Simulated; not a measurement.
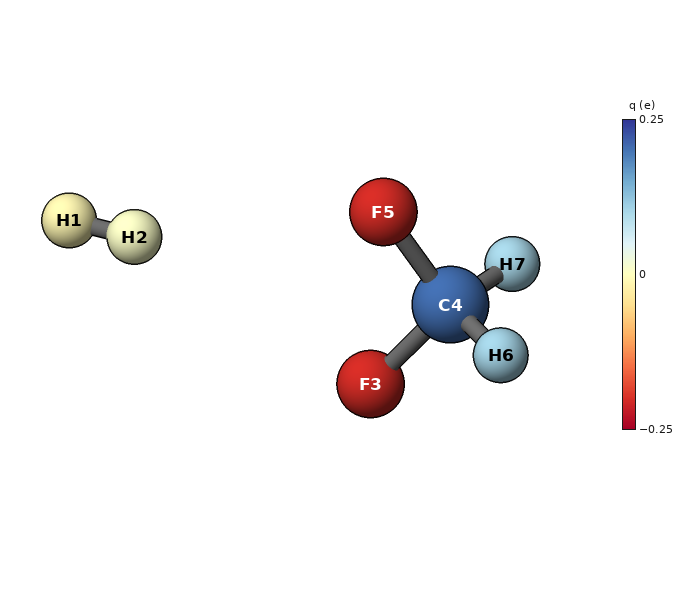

Atoms are coloured by their Mulliken charges. The computed structure is the end point of a PBE0-D4/def2-TZVP optimisation. Level of theory: RKS PBE0-D4/def2-TZVP.

List the Mulliken charges.

```
atom  value (e)
  H1      −0.01
  H2       0.01
  F3      −0.20
  C4       0.20
  F5      −0.20
  H6       0.10
  H7       0.10
```

Mulliken values depend strongly on the basis set and can even reverse the polarity of a bond.

Time and hardware: the PBE0-D4/def2-TZVP vibrational analysis behind this (7 atoms in its input) took 37 s of wall time on 2 threads of Arm Neoverse V1. The host was shared, so the time is rough. The program was a development build.
